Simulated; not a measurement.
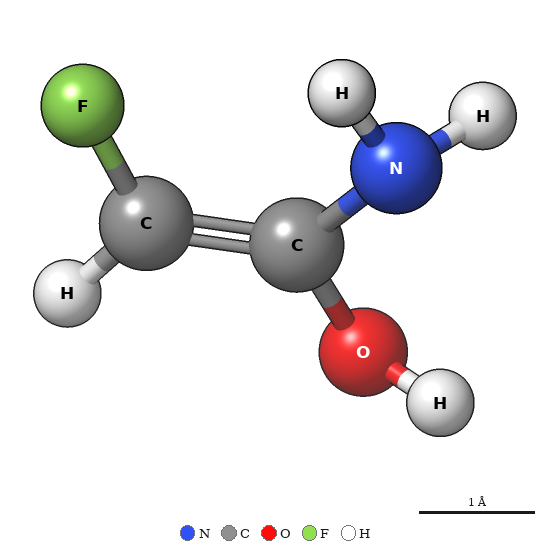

The picture shows the input geometry.

Input:

```yaml
crystal:
  periodic: [false, false, false]
  atoms:
    - {symbol: N, position_ang: [1.200810, -0.011307, 0.338641]}
    - {symbol: C, position_ang: [-0.055151, -0.074647, -0.251549]}
    - {symbol: O, position_ang: [-0.051056, -0.407638, -1.567489]}
    - {symbol: C, position_ang: [-1.210228, 0.134123, 0.371665]}
    - {symbol: F, position_ang: [-1.210352, 0.609512, 1.638067]}
    - {symbol: H, position_ang: [1.151668, 0.195890, 1.326039]}
    - {symbol: H, position_ang: [1.821690, 0.636028, -0.131077]}
    - {symbol: H, position_ang: [0.627611, -1.081845, -1.691419]}
    - {symbol: H, position_ang: [-2.186494, -0.046315, -0.049878]}
basis:
  gaussian: {orbitals: "6-31G*"}
hamiltonian: {xc: {name: PBE}}
md: {timestep: 1 fs, n_steps: 20, ensemble: nvt_langevin, temperature: 500, initial_velocities: maxwell_boltzmann, friction: 0.01, seed: 115}
```

Command:

```sh
dft run in.yaml --threads 2 --pin off --events-out ev --progress --plain --max-ram 4352MiB
```

What the program printed (its end):

```
mean field -8381.99097490 eV, -308.0324868099 hartree, gradient 1.3e-5 eV, S^2 0.000000; 1 other end points of the search recorded, 0 dependent functions left out
the calculation of the forces begins
reference -8381.99099533 eV, -308.0324875608 hartree; 20, 20 occupied and 63, 63 virtual orbitals, 949 factors
md step    20: t =    20.00 fs  T =   353.7 K  F+E_penalty+E_count = -8381.99097490 eV  E_kin = 0.411511 eV  (50 SCF iters)
Total energy: -8381.99099533 eV, -308.0324875608 hartree
Atom 0 at     1.316626     0.052155     0.342081 Å, force    -1.559804    -0.453616    -2.593499 eV/Å
Atom 1 at    -0.023312    -0.079933    -0.205891 Å, force    -0.490267    -0.560299     2.176937 eV/Å
Atom 2 at     0.011711    -0.423489    -1.524894 Å, force    -1.444623     1.948796    -0.285084 eV/Å
Atom 3 at    -1.230256     0.034038     0.452184 Å, force     0.891927     0.979005     0.575926 eV/Å
Atom 4 at    -1.420381     0.659704     1.715924 Å, force     0.898896    -0.926931    -1.493242 eV/Å
Atom 5 at     1.345644     0.276338     1.296031 Å, force    -0.319375     0.469220     2.187605 eV/Å
Atom 6 at     1.581115     0.878289    -0.176728 Å, force     1.247456     0.576352    -0.190731 eV/Å
Atom 7 at     0.344914    -1.295321    -1.648081 Å, force     0.995213    -1.814220     0.009153 eV/Å
Atom 8 at    -2.195730    -0.163380     0.011589 Å, force    -0.219423    -0.218307    -0.387064 eV/Å
Dipole moment:     0.212365    -0.091749    -0.108915 e Å
```

The run converged.

Timing: the run behind this (9 atoms in its input) took 30 s of wall time on 2 threads of Arm Neoverse V1. The host was shared, so the time is rough. The program was a development build.
